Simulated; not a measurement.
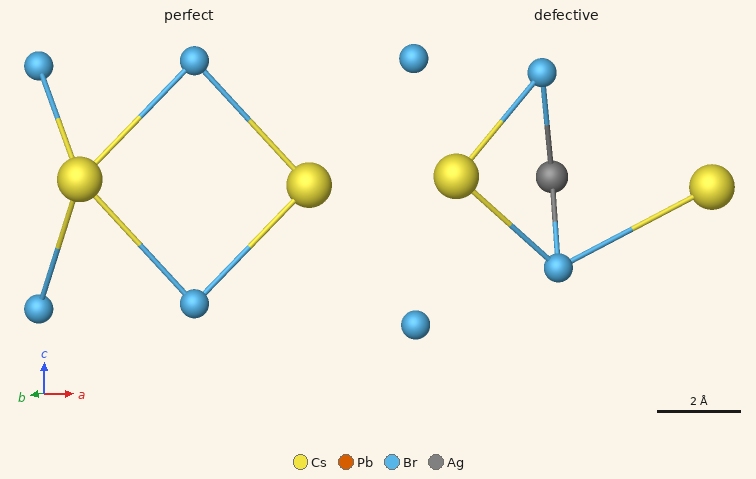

Left: perfect CsPbBr3. Right: the same region with one point defect, after relaxing the atoms in a supercell of 40 sites. Style: ball-and-stick. Shown: the atoms within 5.4 Å of one point, in a slice 3.4 Å thick across the line of sight, from a free direction.

Theory: DFT, PBEsol, PAW, plane waves. Settings: plane-wave cutoff 420 eV; k-point mesh 1 × 1 × 1; mesh shifted by (0.25, 0.25, 0.25); collinear spin. Fermi-Dirac smearing of 0.01 eV. The axes drawn are those of the host's conventional cell.

> What kind of defect was made?

An extra silver atom is put between the host's atoms (an interstitial).

The charge state of the cell is 0.

> How does the lattice respond?

The Ag atom starts with 4 Br at 2.94 Å, 2 Cs at 2.94 Å around its place and ends with 3 Br at 2.63 to 2.95 Å, 1 Pb at 2.91 Å. Of the host's atoms, a bromine atom moves furthest from its site, by 1.45 Å. The Ag atom itself moves 1.48 Å from where it was put. The cell's net moment is 1.00 μB.

The PBEsol relaxation behind this (41 atoms in its input) took 49 s of wall time on one NVIDIA GB300 GPU, with 8 threads of Arm Neoverse V2. The machine was shared, so the time is rough. The program was a development build.
